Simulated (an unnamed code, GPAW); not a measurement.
**An Al chain with one Cu atom in line: relaxation, then transmission at several levels**

How well does an Al chain with one Cu atom in line conduct once its atoms have relaxed, and how much do cheaper levels lose?

Calculated with GPAW 26.7.0 and the unnamed code; unnamed-code plane waves; relaxation of the junction with the lead ends held; PAW set soft_1, in the first sound run; inputs show where later runs differ.

### 1. The starting structure

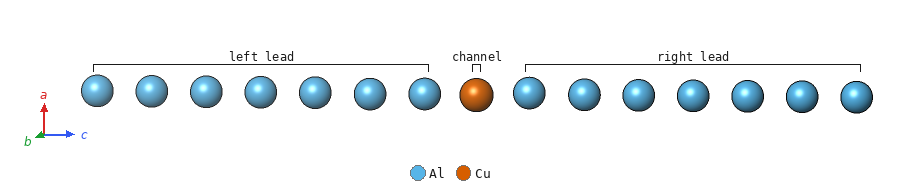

The cell as given, from the side, with the c axis across the page (aluminium blue, copper orange).

The cell holds 15 atoms: 14 Al and 1 Cu. Its edges and angles: a = 9.000 Å, b = 9.000 Å, c = 35.848 Å, α = 90.0°, β = 90.0°, γ = 90.0°. Regions: left lead, 7 atoms (7 Al); channel, 1 atom (1 Cu); right lead, 7 atoms (7 Al). Vacuum lies along a and b. The structure is stacked along c, and the current runs across the ab planes.

### 2. Relaxation

Transmission follows bond lengths closely, so the atoms between the held lead ends are relaxed first, from a slightly shaken start that lets symmetry break.

Contents of input.yaml:

```yaml
crystal:
  lattice:
    - [9.0, 0.0, 0.0]
    - [0.0, 9.0, 0.0]
    - [0.0, 0.0, 35.8478]
  atoms:
    - { symbol: Al, position: [0.5, 0.5, 0.0334748576] }
    - { symbol: Al, position: [0.5, 0.5, 0.1004245728] }
    - { symbol: Al, position: [0.5, 0.5, 0.167374288] }
    - { symbol: Al, position: [0.5, 0.5, 0.2343240031] }
    - { symbol: Al, position: [0.5, 0.5, 0.3012737183] }
    - { symbol: Al, position: [0.4952304233, 0.4968781743, 0.3685531093] }
    - { symbol: Al, position: [0.4982530446, 0.501752054, 0.4358487748] }
    - { symbol: Cu, position: [0.4951882287, 0.5033902126, 0.4995015187] }
    - { symbol: Al, position: [0.5069802833, 0.5024289631, 0.5643757864] }
    - { symbol: Al, position: [0.500671626, 0.5007165931, 0.6320523308] }
    - { symbol: Al, position: [0.5, 0.5, 0.6987262817] }
    - { symbol: Al, position: [0.5, 0.5, 0.7656759969] }
    - { symbol: Al, position: [0.5, 0.5, 0.832625712] }
    - { symbol: Al, position: [0.5, 0.5, 0.8995754272] }
    - { symbol: Al, position: [0.5, 0.5, 0.9665251424] }
kpoints:
  mp_grid: { grid: [1, 1, 2] }
hamiltonian:
  xc: pbe
  pseudopotentials: { kind: paw, paw: { folder: soft_1 } }
scf:
  occupations: { method: fermi_dirac, width: 0.1 }
relax:
  f_tol: 0.03
  max_steps: 80
  constraints: [{ sites: [0, 1, 2, 3, 4, 10, 11, 12, 13, 14] }]
```

On the command line:

```sh
$ dft run input.yaml --threads 4 --pin off --max-ram 8192MiB --backend cpu --events-out ev --progress --plain --runs-dir out
```

Numbers of over 12 decimals in the logs are rounded to 6 here.

Log:

```text
Engine: dft, x86_64-unknown-linux-gnu
Pseudopotentials: kind: paw
Pseudopotential: Al, paw, valence charge 3, recommended cutoff 420 eV (normal), soft_1/Al.paw
Pseudopotential: Cu, paw, valence charge 19, recommended cutoff 420 eV (normal), soft_1/Cu.paw
Functional definition: PBE
  parameter kappa = 0.804
  parameter beta = 0.066725
  exchange = pbe_x(kappa = kappa, mu = beta*pi^2/3)
  correlation = pbe_c(beta = beta)
Crystal: 15 atoms, lattice volume = 2903.672 Å³
Basis set: ecut = 420 eV, 56731 PW (Γ), exchange–correlation on 128×128×480 points (8 copies of the dense FFT grid, shifted against one another)
Bands: 46, of which v1, the nominal top of the filled ones, is band 31 counted from 1 (30 counted from 0)
Symmetry: 1 space group operations
Space group: P1 (ITA 1), of the structure as read, at distance tolerance 1.4e-4 Å
k-points: 2
Non-local potential: Al, projectors of the file, l = 0: 2, l = 1: 2, l = 2: 1
Non-local potential: Cu, projectors of the file, l = 0: 3, l = 1: 2, l = 2: 3, l = 3: 1
PAW form: soft (Blöchl's): semilocal exchange-correlation on the pseudo side does not see the compensation charge
PAW one-centre angular grid: Al, 110 points (default); XC on 64 Gauss nodes
PAW one-centre angular grid: Cu, 590 points (default); XC on 64 Gauss nodes
Initial density: superposition of atomic densities (neutral atoms: chi_scale 0, normalization atom)
Initial wavefunctions: pseudopotential atomic-orbital guess
Functional: x = pbe(κ = 0.804, μ = 0.219515), c = pbe(β = 0.066725)
SCF iter   1: F=—  HF=-14125.240857 eV  |F-HF|=—  |Δ(HF+E_count)|=         —  Δρ=1.77e-2  dr2=1.15e1  ethr=3.10e-3  ⟨swp⟩=7.5  Hψ=448  notcnv=0
preconditioner: auto → LDOS  [metal: Δε(μ)=0.156 eV  Ē_g=4.038 eV  σ=0.100 eV  W_gap=0.33  n_scr=132 (ndim 8)  ℏωp=5.0 eV  f_vac=0.579  D(μ)=19.63/eV (n_scr^D=68)  β→1.0]
SCF iter   2: F=—  HF=-14123.864577 eV  |F-HF|=—  |Δ(HF+E_count)|=    1.38e0  Δρ=1.90e-2  dr2=6.59e0  ethr=3.10e-3  ⟨swp⟩=3.0  Hψ=273  notcnv=0
SCF iter   3: F=—  HF=-14129.998891 eV  |F-HF|=—  |Δ(HF+E_count)|=    6.13e0  Δρ=1.43e-1  dr2=7.09e2  ethr=3.10e-3  ⟨swp⟩=4.0  Hψ=274  notcnv=0  recentre
SCF iter   4: F=—  HF=-14122.575689 eV  |F-HF|=—  |Δ(HF+E_count)|=    7.42e0  Δρ=3.55e-3  dr2=5.53e-1  ethr=3.10e-3  ⟨swp⟩=3.5  Hψ=264  notcnv=0
SCF iter   5: F=—  HF=-14122.586483 eV  |F-HF|=—  |Δ(HF+E_count)|=   1.08e-2  Δρ=2.54e-3  dr2=2.38e-1  ethr=9.06e-4  ⟨swp⟩=1.0  Hψ=108  notcnv=0
SCF iter   6: F=—  HF=-14122.600018 eV  |F-HF|=—  |Δ(HF+E_count)|=   1.35e-2  Δρ=2.08e-3  dr2=1.49e-1  ethr=3.91e-4  ⟨swp⟩=1.0  Hψ=92  notcnv=0
SCF iter   7: F=—  HF=-14122.591558 eV  |F-HF|=—  |Δ(HF+E_count)|=   8.46e-3  Δρ=1.35e-3  dr2=8.21e-2  ethr=2.45e-4  ⟨swp⟩=1.0  Hψ=92  notcnv=0
SCF iter   8: F=—  HF=-14122.590588 eV  |F-HF|=—  |Δ(HF+E_count)|=   9.70e-4  Δρ=1.29e-3  dr2=6.22e-2  ethr=1.35e-4  ⟨swp⟩=1.0  Hψ=108  notcnv=0
SCF iter   9: F=—  HF=-14122.588044 eV  |F-HF|=—  |Δ(HF+E_count)|=   2.54e-3  Δρ=1.09e-3  dr2=4.43e-2  ethr=1.02e-4  ⟨swp⟩=1.0  Hψ=92  notcnv=0
SCF iter  10: F=—  HF=-14122.585856 eV  |F-HF|=—  |Δ(HF+E_count)|=   2.19e-3  Δρ=8.81e-4  dr2=2.96e-2  ethr=7.26e-5  ⟨swp⟩=1.0  Hψ=92  notcnv=0
SCF iter  11: F=—  HF=-14122.581551 eV  |F-HF|=—  |Δ(HF+E_count)|=   4.30e-3  Δρ=3.45e-5  dr2=9.62e-5  ethr=4.86e-5  ⟨swp⟩=2.0  Hψ=113  notcnv=0
SCF iter  12: F=—  HF=-14122.581516 eV  |F-HF|=—  |Δ(HF+E_count)|=   3.46e-5  Δρ=3.10e-5  dr2=5.14e-5  ethr=1.58e-7  ⟨swp⟩=3.0  Hψ=193  notcnv=0
SCF iter  13: F=—  HF=-14122.581517 eV  |F-HF|=—  |Δ(HF+E_count)|=   2.65e-7  Δρ=3.34e-5  dr2=2.75e-5  ethr=8.43e-8  ⟨swp⟩=2.0  Hψ=150  notcnv=0
SCF iter  14: F=-14122.581511 eV  HF=-14122.581513 eV  |F-HF|=1.73e-6  |Δ(HF+E_count)|=   4.01e-6  Δρ=8.15e-6  dr2=2.18e-6  ethr=3.69e-8  ⟨swp⟩=5.0  Hψ=285  notcnv=0
SCF 1 converged in 14 iterations: F = -14122.581511 eV  dr2 = 2.18e-6
  greatest PAW one-centre occupation: 1.000 electrons in one spin orbital (limit 2), on the Cu atom at site 7 (counted from 0), in its partial waves of l = 0
relax step   1: F+E_penalty+E_count = -14122.58151088 eV  Δ(F+E_penalty+E_count) = +0.000e0 eV  max|allowed force component| = 5.942e-1 eV/Å  Δτ_max = 0.0000 Å  (14 SCF iters, dr2 threshold 2.25e-5 eV, accepted)
Initial density: handed on by an earlier stage of this run
Initial wavefunctions: those handed on with the density
iter 1 solved again at ethr=1.43e-4 eV; its pass at ethr=3.10e-3 eV (dr2=8.71e-2 eV) is discarded
SCF iter   1: F=—  HF=-14122.604571 eV  |F-HF|=—  |Δ(HF+E_count)|=         —  Δρ=4.52e-4  dr2=8.56e-2  ethr=1.43e-4  ⟨swp⟩=1.0  Hψ=247  notcnv=0
preconditioner: auto → LDOS  [metal: Δε(μ)=0.077 eV  Ē_g=3.980 eV  σ=0.100 eV  W_gap=0.19  n_scr=132 (ndim 8)  ℏωp=5.0 eV  f_vac=0.621  D(μ)=21.20/eV (n_scr^D=84)  β→1.0]
SCF iter   2: F=—  HF=-14122.600205 eV  |F-HF|=—  |Δ(HF+E_count)|=   4.37e-3  Δρ=1.62e-4  dr2=6.54e-3  ethr=1.40e-4  ⟨swp⟩=1.0  Hψ=92  notcnv=0
SCF iter   3: F=—  HF=-14122.599938 eV  |F-HF|=—  |Δ(HF+E_count)|=   2.66e-4  Δρ=7.68e-5  dr2=1.38e-3  ethr=1.07e-5  ⟨swp⟩=1.0  Hψ=92  notcnv=0
SCF iter   4: F=—  HF=-14122.599930 eV  |F-HF|=—  |Δ(HF+E_count)|=   8.58e-6  Δρ=7.52e-5  dr2=2.63e-4  ethr=2.26e-6  ⟨swp⟩=1.5  Hψ=94  notcnv=0
SCF iter   5: F=—  HF=-14122.599935 eV  |F-HF|=—  |Δ(HF+E_count)|=   5.40e-6  Δρ=9.52e-5  dr2=1.68e-4  ethr=4.31e-7  ⟨swp⟩=2.0  Hψ=135  notcnv=0
SCF iter   6: F=-14122.599904 eV  HF=-14122.599909 eV  |F-HF|=4.63e-6  |Δ(HF+E_count)|=   2.66e-5  Δρ=1.46e-5  dr2=6.11e-6  ethr=3.62e-8  ⟨swp⟩=4.0  Hψ=321  notcnv=0
SCF 2 converged in 6 iterations: F = -14122.599904 eV  dr2 = 6.11e-6
relax step   2: F+E_penalty+E_count = -14122.59990391 eV  Δ(F+E_penalty+E_count) = -1.839e-2 eV  max|allowed force component| = 1.435e-1 eV/Å  Δτ_max = 0.0345 Å  (6 SCF iters, dr2 threshold 2.21e-5 eV, accepted)
iter 1 solved again at ethr=3.21e-4 eV; its pass at ethr=3.10e-3 eV (dr2=1.96e-1 eV) is discarded
SCF iter   1: F=—  HF=-14122.627613 eV  |F-HF|=—  |Δ(HF+E_count)|=         —  Δρ=1.91e-3  dr2=1.32e-1  ethr=3.21e-4  ⟨swp⟩=1.0  Hψ=361  notcnv=0
preconditioner: auto → LDOS  [metal: Δε(μ)=0.083 eV  Ē_g=3.972 eV  σ=0.100 eV  W_gap=0.20  n_scr=132 (ndim 8)  ℏωp=5.0 eV  f_vac=0.621  D(μ)=21.53/eV (n_scr^D=84)  β→1.0]
SCF iter   2: F=—  HF=-14122.623071 eV  |F-HF|=—  |Δ(HF+E_count)|=   4.54e-3  Δρ=1.92e-3  dr2=7.55e-2  ethr=2.17e-4  ⟨swp⟩=2.0  Hψ=177  notcnv=0
SCF iter   3: F=—  HF=-14122.628773 eV  |F-HF|=—  |Δ(HF+E_count)|=   5.70e-3  Δρ=2.46e-3  dr2=1.06e-1  ethr=1.24e-4  ⟨swp⟩=2.0  Hψ=154  notcnv=0
SCF iter   4: F=—  HF=-14122.612146 eV  |F-HF|=—  |Δ(HF+E_count)|=   1.66e-2  Δρ=7.71e-4  dr2=1.10e-2  ethr=1.24e-4  ⟨swp⟩=2.0  Hψ=106  notcnv=0
SCF iter   5: F=—  HF=-14122.610549 eV  |F-HF|=—  |Δ(HF+E_count)|=   1.60e-3  Δρ=2.04e-4  dr2=7.87e-4  ethr=1.80e-5  ⟨swp⟩=2.0  Hψ=122  notcnv=0
SCF iter   6: F=—  HF=-14122.610333 eV  |F-HF|=—  |Δ(HF+E_count)|=   2.16e-4  Δρ=2.08e-5  dr2=2.84e-5  ethr=1.29e-6  ⟨swp⟩=2.0  Hψ=108  notcnv=0
SCF iter   7: F=—  HF=-14122.610337 eV  |F-HF|=—  |Δ(HF+E_count)|=   4.48e-6  Δρ=1.25e-5  dr2=7.51e-6  ethr=4.66e-8  ⟨swp⟩=2.5  Hψ=129  notcnv=0
SCF iter   8: F=-14122.610337 eV  HF=-14122.610337 eV  |F-HF|=3.41e-7  |Δ(HF+E_count)|=   1.22e-7  Δρ=2.84e-6  dr2=7.41e-7  ethr=2.11e-9  ⟨swp⟩=3.5  Hψ=352  notcnv=0
SCF 3 converged in 8 iterations: F = -14122.610337 eV  dr2 = 7.41e-7
relax step   3: F+E_penalty+E_count = -14122.61033703 eV  Δ(F+E_penalty+E_count) = -1.043e-2 eV  max|allowed force component| = 2.367e-1 eV/Å  Δτ_max = 0.2000 Å  (8 SCF iters, dr2 threshold 1.29e-6 eV, accepted)
[... from here on, the SCF cycles and remarks between the steps are left out ...]
relax step   4: F+E_penalty+E_count = -14122.64637373 eV  Δ(F+E_penalty+E_count) = -3.604e-2 eV  max|allowed force component| = 2.994e-1 eV/Å  Δτ_max = 0.2000 Å  (8 SCF iters, dr2 threshold 3.50e-6 eV, accepted)
relax step   5: F+E_penalty+E_count = -14122.68998575 eV  Δ(F+E_penalty+E_count) = -4.361e-2 eV  max|allowed force component| = 2.223e-1 eV/Å  Δτ_max = 0.1966 Å  (6 SCF iters, dr2 threshold 8.96e-5 eV, accepted)
relax step   6: F+E_penalty+E_count = -14122.73195890 eV  Δ(F+E_penalty+E_count) = -4.197e-2 eV  max|allowed force component| = 9.543e-2 eV/Å  Δτ_max = 0.1950 Å  (7 SCF iters, dr2 threshold 2.72e-5 eV, accepted)
relax step   7: F+E_penalty+E_count = -14122.74359063 eV  Δ(F+E_penalty+E_count) = -1.163e-2 eV  max|allowed force component| = 1.588e-2 eV/Å  Δτ_max = 0.1944 Å  (8 SCF iters, dr2 threshold 1.68e-6 eV, accepted)
relax step   8: F+E_penalty+E_count = -14122.74359169 eV  Δ(F+E_penalty+E_count) = -1.056e-6 eV  max|allowed force component| = 1.587e-2 eV/Å  Δτ_max = 0.0000 Å  (4 SCF iters, accepted)
relax step   9: F+E_penalty+E_count = -14122.74694309 eV  Δ(F+E_penalty+E_count) = -3.351e-3 eV  max|allowed force component| = 2.943e-2 eV/Å  Δτ_max = 0.1365 Å  (10 SCF iters, accepted)
relax step  10: F+E_penalty+E_count = -14122.74898415 eV  Δ(F+E_penalty+E_count) = -2.041e-3 eV  max|allowed force component| = 2.940e-2 eV/Å  Δτ_max = 0.1740 Å  (10 SCF iters, accepted)
relax step  11: F+E_penalty+E_count = -14122.74949883 eV  Δ(F+E_penalty+E_count) = -5.147e-4 eV  max|allowed force component| = 4.076e-2 eV/Å  Δτ_max = 0.0910 Å  (9 SCF iters, accepted)
relax step  12: F+E_penalty+E_count = -14122.74977458 eV  Δ(F+E_penalty+E_count) = -2.757e-4 eV  max|allowed force component| = 6.025e-3 eV/Å  Δτ_max = 0.0230 Å  (7 SCF iters, dr2 threshold 1.66e-6 eV, accepted)
iter 1 solved again at ethr=3.64e-10 eV; its pass at ethr=3.10e-3 eV (dr2=2.22e-7 eV) is discarded
SCF iter   1: F=—  HF=-14122.750108 eV  |F-HF|=—  |Δ(HF+E_count)|=         —  Δρ=1.74e-6  dr2=2.25e-7  ethr=3.64e-10  ⟨swp⟩=1.0  Hψ=232  notcnv=0
preconditioner: auto → LDOS  [metal: Δε(μ)=0.119 eV  Ē_g=3.922 eV  σ=0.100 eV  W_gap=0.28  n_scr=132 (ndim 8)  ℏωp=5.0 eV  f_vac=0.617  D(μ)=20.92/eV (n_scr^D=84)  β→1.0]
SCF iter   2: F=—  HF=-14122.749775 eV  |F-HF|=—  |Δ(HF+E_count)|=   3.33e-4  Δρ=2.59e-6  dr2=2.00e-7  ethr=3.64e-10  ⟨swp⟩=2.0  Hψ=160  notcnv=0
SCF iter   3: F=—  HF=-14122.749775 eV  |F-HF|=—  |Δ(HF+E_count)|=   2.56e-8  Δρ=3.31e-6  dr2=2.29e-7  ethr=3.28e-10  ⟨swp⟩=2.0  Hψ=137  notcnv=0
SCF iter   4: F=-14122.749775 eV  HF=-14122.749775 eV  |F-HF|=1.16e-8  |Δ(HF+E_count)|=   3.50e-8  Δρ=5.51e-7  dr2=2.34e-8  ethr=1.64e-10  ⟨swp⟩=3.0  Hψ=291  notcnv=0
SCF 13 converged in 4 iterations: F = -14122.749775 eV  dr2 = 2.34e-8
relax step  13: F+E_penalty+E_count = -14122.74977465 eV  Δ(F+E_penalty+E_count) = -7.208e-8 eV  max|allowed force component| = 6.098e-3 eV/Å  Δτ_max = 0.0000 Å  (4 SCF iters, accepted)
SCF converged after 4 iterations
Free energy (F): -14122.749775 eV
Harris-Foulkes:  -14122.749775 eV  (|F-HF|=1.16e-8)
Internal energy: -14122.059908 eV  (E = F + TS)
E sigma→0 (E₀):  -14122.404841 eV
Entropy (-TS):   -0.689867 eV (-45.991 meV/atom)
Fermi energy:    -2.983306 eV
--- Per-component energies (eV) ---
  E_band       = -973.355420
  E_kinetic    = 525.247559
  E_local      = -11991.308816  (includes V_loc(G=0)·N_el)
  E_nonlocal   = 1050.596335
  E_hartree    = 5343.200868
  E_xc         = -552.143994
  E_vxc        = -436.252091  (∫ρ·V_xc dr)
  E_paw        = -8396.348194  (= ΣΔE_a)
  E_vpaw       = -808.045621  (= ΣTr[D̂ρ^β])
  E_aug_tail   = 0.000964  (compensation charges beyond the density's cutoff)
  E_ewald      = -101.304629
  E_smearing   = -0.689867  (= −TS)
  E_closure    = 0.000000  (closes the sum)
  Σ components = -14122.749775   (vs F -14122.749775, Δ=0.00e0)
--- Forces (eV/Å), atoms counted from 1 ---
  atom   1  Al     0.00362655     0.00388232    -0.00184034
  atom   2  Al    -0.02270145    -0.02434397    -0.01855775
  atom   3  Al     0.06577260     0.06995566    -0.08719349
  atom   4  Al    -0.09634011    -0.10162705    -0.16284931
  atom   5  Al     0.05160795     0.05246126     0.68223245
  atom   6  Al    -0.00033679    -0.00029204     0.00609803
  atom   7  Al    -0.00251841     0.00056920    -0.00367732
  atom   8  Cu     0.00130990    -0.00180686    -0.00255755
  atom   9  Al    -0.00137276     0.00210201     0.00588174
  atom  10  Al     0.00024012    -0.00016307    -0.00103904
  atom  11  Al     0.05075594     0.05115283    -0.68514764
  atom  12  Al    -0.09692833    -0.10110017     0.16200581
  atom  13  Al     0.06609010     0.06947949     0.08651785
  atom  14  Al    -0.02275015    -0.02418945     0.01843682
  atom  15  Al     0.00354608     0.00392673     0.00169160
  max |Σ_I F_I| component: 6.90e-6 eV/Å
--- Relaxed structure (13 steps of the walk, 13 accepted, 0 SCFs on fresh bases) ---
  F+E_penalty+E_count = -14122.74977465 eV   max|allowed force component| = 6.098e-3 eV/Å
  atoms:
    - { symbol: Al, position: [0.5, 0.5, 0.033475] }
    - { symbol: Al, position: [0.5, 0.5, 0.100425] }
    - { symbol: Al, position: [0.5, 0.5, 0.167374288] }
    - { symbol: Al, position: [0.5, 0.5, 0.2343240031] }
    - { symbol: Al, position: [0.5, 0.5, 0.3012737183] }
    - { symbol: Al, position: [0.427285, 0.422051, 0.365367] }
    - { symbol: Al, position: [0.492343, 0.489322, 0.433303] }
    - { symbol: Cu, position: [0.500942, 0.498414, 0.499964] }
    - { symbol: Al, position: [0.492160, 0.489230, 0.566602] }
    - { symbol: Al, position: [0.427096, 0.422715, 0.634577] }
    - { symbol: Al, position: [0.5, 0.5, 0.6987262817] }
    - { symbol: Al, position: [0.5, 0.5, 0.7656759969] }
    - { symbol: Al, position: [0.5, 0.5, 0.832625712] }
    - { symbol: Al, position: [0.5, 0.5, 0.899575] }
    - { symbol: Al, position: [0.5, 0.5, 0.9665251424] }
```

Run time: 49 s. Hardware: 4 threads of AMD EPYC 9R14 (Zen 4), shared host; peak memory 2.5 GiB.

The steps of the relaxation:

```tsv
step	energy less that of the first step (eV)	largest force component (eV/Å)
1	0.0000	0.5942
2	-0.0184	0.1435
3	-0.0288	0.2367
4	-0.0649	0.2994
5	-0.1085	0.2223
6	-0.1504	0.0954
7	-0.1621	0.0159
8	-0.1621	0.0159
9	-0.1654	0.0294
10	-0.1675	0.0294
11	-0.1680	0.0408
12	-0.1683	0.0060
13	-0.1683	0.0061
```

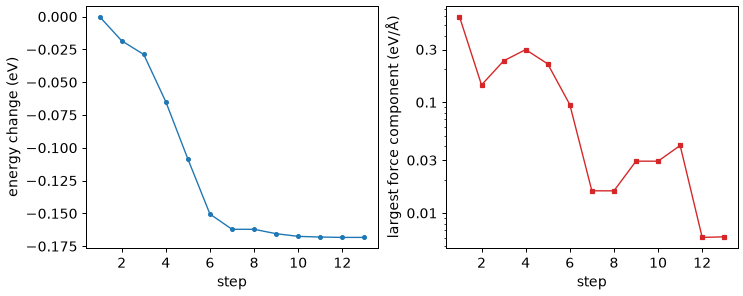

Energy and largest force along the relaxation.

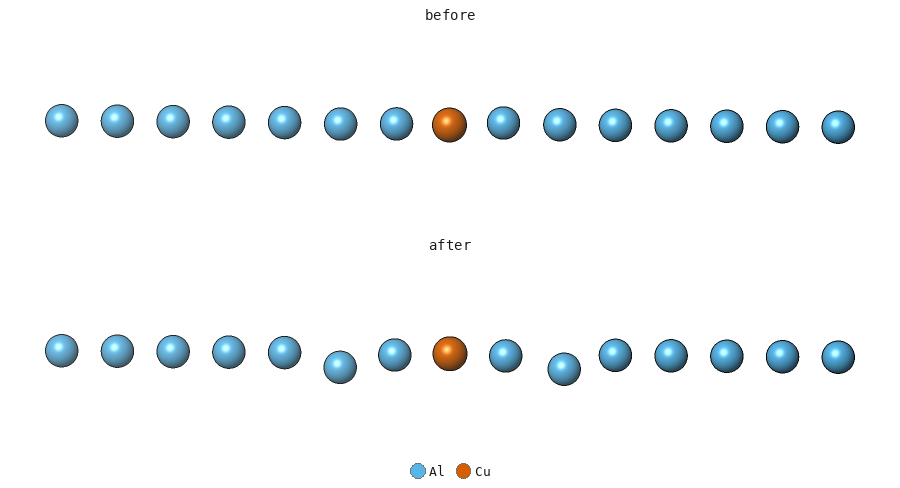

Before and after, at one scale.

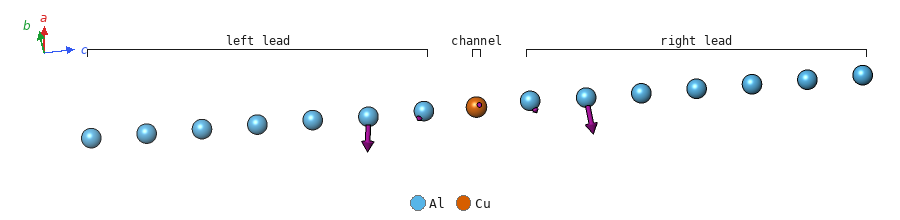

Displacements in the relaxation, exaggerated; the longest in the cell stands for 0.97 Å.

The atoms that moved most (Å):

```tsv
atom	dx	dy	dz	length
Al10	-0.662	-0.702	0.091	0.969
Al6	-0.612	-0.673	-0.114	0.917
Al9	-0.133	-0.119	0.080	0.196
Al7	-0.053	-0.112	-0.091	0.154
Cu8	0.052	-0.045	0.017	0.070
```

Final coordinates:

```cif
data_structure
_symmetry_space_group_name_H-M 'P 1'
_symmetry_Int_Tables_number 1
_cell_length_a 9.0000
_cell_length_b 9.0000
_cell_length_c 35.8478
_cell_angle_alpha 90.000
_cell_angle_beta 90.000
_cell_angle_gamma 90.000
_cell_volume 2903.67
loop_
_atom_site_label
_atom_site_type_symbol
_atom_site_fract_x
_atom_site_fract_y
_atom_site_fract_z
_atom_site_occupancy
Al1 Al 0.50000 0.50000 0.03347 1
Al2 Al 0.50000 0.50000 0.10042 1
Al3 Al 0.50000 0.50000 0.16737 1
Al4 Al 0.50000 0.50000 0.23432 1
Al5 Al 0.50000 0.50000 0.30127 1
Al6 Al 0.42728 0.42205 0.36537 1
Al7 Al 0.49234 0.48932 0.43330 1
Cu8 Cu 0.50094 0.49841 0.49996 1
Al9 Al 0.49216 0.48923 0.56660 1
Al10 Al 0.42710 0.42272 0.63458 1
Al11 Al 0.50000 0.50000 0.69873 1
Al12 Al 0.50000 0.50000 0.76568 1
Al13 Al 0.50000 0.50000 0.83263 1
Al14 Al 0.50000 0.50000 0.89958 1
Al15 Al 0.50000 0.50000 0.96653 1
```

Numbers from this step:

```yaml
free_energy: -14122.7498 eV
smearing_term_ts: 0.6899 eV
symmetry_operations: 1
```

The relaxation lowered the energy of the cell by 0.168 eV.

(Continued in part 2 of 4.)

[Logs are printed without paths, hosts, clocks, repeated set-up lines and the standing remarks that a program may print on its own settings, such as how far it seeks lower states.]

[Hosts, paths, dates, database ids (printed as entryN), source tags and the programs' standing remarks are cut or masked in the printed files.]
